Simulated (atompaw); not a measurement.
# Run report: Co, pseudopotential generation

- system: cobalt (Co, Z = 27), core [Ar], reference valence 3d7 4s1.5 4p0.5, valence charge 9.
- method: PAW (atompaw) potential, PBEsol, scalar-relativistic, made with atompaw 4.2.0.5

Input file:
```
Co 27
GGA-PBESOL scalarrelativistic loggrid 1500 logderivrange -3 5 201
4 4 3 0 0 0
4 0 1.5
4 1 0.5
3 2 7
0 0 0
c
c
c
v
c
c
v
v
2
2.25 1.70 1.95 1.80
y
4.7
n
y
1.9
n
y
0.3
n
bloechl besselshape
3 -0.5 troulliermartins
```

The lines that ask for output files, and the closing END, are left off the end of the input.

Hardware: 1 CPU thread, shared host.

Run as:
```bash
atompaw < Co.input > Co.log
```

Output:
```
 Completed calculations for Co (AE)

 Exchange-correlation type: GGA, Perdew-Burke-Ernzerhof modified (PBEsol)

 Radial integration grid is logarithmic
 r0 =   3.0804019E-04 h =   8.3170852E-03   n =      1500 rmax =   8.0000000E+01

 Scalar relativistic calculation

 AEatom converged in  45 iterations
   nz     =  27.00
   delta  =       4.130057779836E-17

 All Electron Orbital energies:
  n  l      occupancy      energy
  1  0      2.0000000E+00 -5.5759928E+02
  2  0      2.0000000E+00 -6.6074789E+01
  3  0      2.0000000E+00 -7.5781521E+00
  4  0      1.5000000E+00 -4.4849859E-01
  2  1      6.0000000E+00 -5.6621568E+01
  3  1      6.0000000E+00 -4.8863115E+00
  4  1      5.0000000E-01 -1.2606924E-01
  3  2      7.0000000E+00 -6.7414984E-01

 Total energy
   Total                    :    -2783.64552168846240

 ---
 Completed calculations for Co (SC)

 Exchange-correlation type: GGA, Perdew-Burke-Ernzerhof modified (PBEsol)

 Radial integration grid is logarithmic
 r0 =   3.0804019E-04 h =   8.3170852E-03   n =      1500 rmax =   8.0000000E+01

 Scalar relativistic calculation

 SCatom converged in   3 iterations
   nz     =  27.00
   delta  =       9.146826493455E-17

 Valence Electron Orbital energies:
  n  l      occupancy      energy
   4  0      1.5000000E+00 -4.4849859E-01
   4  1      5.0000000E-01 -1.2606924E-01
   3  2      7.0000000E+00 -6.7414984E-01

 Total energy
   Total                    :    -2783.64552168846876
   Valence                  :     -158.78980180526395

 PAW parameters:
       lmax =            2
         rc =    2.2566116595436037
        irc =         1071
   rc_shape =    1.7006982661802590
    rc_vloc =    1.9590374225138809
    rc_core =    1.8026697348837382
   Vloc: Norm-conserving Troullier-Martins with l= 3;e=  -5.0000E-01
   Projector type: Bloechl + Gram-Schmidt ortho.
   Bessel compensation charge shape zeroed at   1.7007E+00

 Number of basis functions     6
 No.   n  nodes  l      Energy         Cp coeff         Occ
  1    4    3    0   -0.4484986E+00 -0.1258304E+02  0.1500000E+01
  2  999    4    0    0.4700000E+01 -0.1827361E+02  0.0000000E+00
  3    4    2    1   -0.1260692E+00 -0.1191274E+02  0.5000000E+00
  4  999    3    1    0.1900000E+01  0.7458451E+01  0.0000000E+00
  5    3    0    2   -0.6741498E+00  0.7138634E+01  0.7000000E+01
  6  999    1    2    0.3000000E+00  0.1127589E+02  0.0000000E+00

 Eigenvalues of overlap operator (in the basis of projectors):
    1        1.04713804E-01
    2        1.37576789E-01
    3        1.45840292E+00
    4        2.71562997E+00
    5        1.30113096E+01
    6        1.30147711E+01

 Orbital leakage outside PAW augmentation regions
   orb  is_core?  %out_of_sphere
   1 0    T           0.00
   2 0    T           0.00
   3 0    T           0.05
   4 0    F          66.67
   2 1    T           0.00
   3 1    T           0.18
   4 1    F          88.29
   3 2    F           5.27

 Summary of PAW energies
   Total valence energy     :   -158.78980729537793
   Smooth energy            :     24.55647588060132
   One center               :   -183.34628317597924
   Smooth kinetic           :     18.19309974169348
   Vloc energy              :     -1.93337037182315
   Smooth exch-corr         :     -4.80617339351875
   One-center xc            :   -111.21625868148642
```

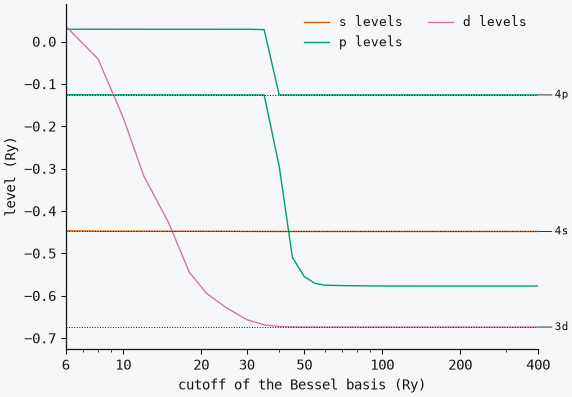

Fig. 1: The pseudo-atom Hamiltonian at the reference potential is diagonalised in spherical Bessel functions (20 bohr box) up to the cutoff. Curves: the lowest levels of each channel that holds a bound state. Dotted lines: the all-electron valence levels.

- Ghost states: ghost state below the valence levels: p at -7.9 eV. A ghost is a state of the pseudo-atom that lies below a valence level of its channel, or is bound in a channel without one, and matches no all-electron valence level; bound levels above the valence ones can be real empty states. In Ry: p -0.58.
- All-electron valence levels: 4s: -0.45 Ry; 4p: -0.13 Ry; 3d: -0.67 Ry.
- Onset of the ghost: the lowest p curve lies clearly below the lowest valence level of its channel from about 40 Ry on and ends at -0.58 Ry. A test at a low cutoff would miss it.

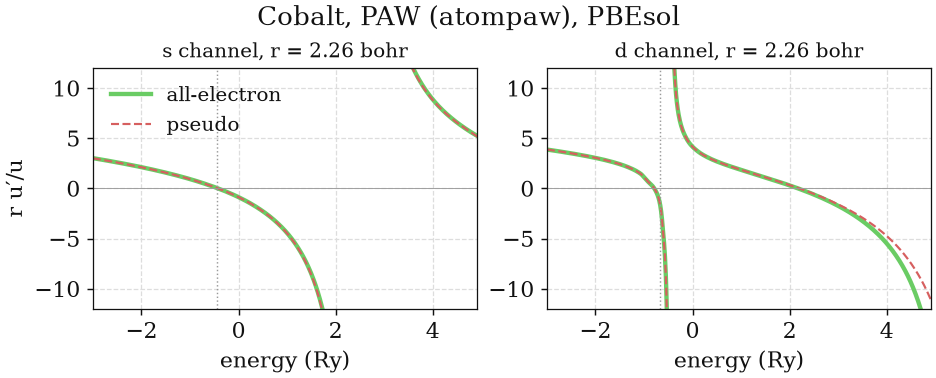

Fig. 2: Logarithmic derivatives r u′/u at the test radius against energy, all-electron atom (solid) and pseudo-atom (dashed). Here u = r R(r). The dotted line marks the reference energy of the channel. Not drawn: p: not judged, the stored energies step over a narrow level.

- Zeros of the logarithmic derivative: s: all-electron -0.4 Ry, pseudo -0.4 Ry; d: all-electron -0.8 and 2.2 Ry, pseudo -0.8 and 2.2 Ry.
- Poles, where the radial function vanishes at the test radius: s: all-electron at 2.5 Ry, pseudo at 2.5 Ry; d: all-electron at -0.5 Ry, pseudo at -0.5 Ry. The potential isn't sound: its ghost test gives ghost state below the valence levels: p at -7.9 eV.

Summary:

- outcome: generated, with a ghost state
- cutoffs needed: 40 Ry and 50 Ry (the cutoffs, on a coarse ladder, from which the occupation-weighted sum of valence levels, in a spherical-Bessel basis at the reference potential, stays within 10 and 1 mRy of its value at 400 Ry); ghost states and empty shells don't enter this sum
- ghost test: ghost state below the valence levels: p at -7.9 eV (spherical-Bessel basis up to 400 Ry, 20 bohr box)
- lowest eigenvalue of the overlap operator S in a Bessel basis (separate test): 0.037 (p channel)
- overlap eigenvalues printed by atompaw (projector basis): 0.105, 0.138, 1.46, 2.72, 13, 13
- share of each valence orbital outside the PAW sphere: 4s 67 %, 4p 88 %, 3d 5 %
- range over which the phases arctan(r u′/u) at the test radius agree within 0.05 rad (a looser test near the poles than one of phase shifts): s: over the whole range computed; d: up to about 2.4 Ry; p: not judged, the stored energies step over a narrow level
- valence energy, all-electron and PAW: −158.7898 and −158.7898 Ry
- wall time: 7.8 s

Notes:

The potential has a bound ghost state, so it can't be used as it stands. The overlap operator is close to singular, which makes the set fragile in plane-wave runs.
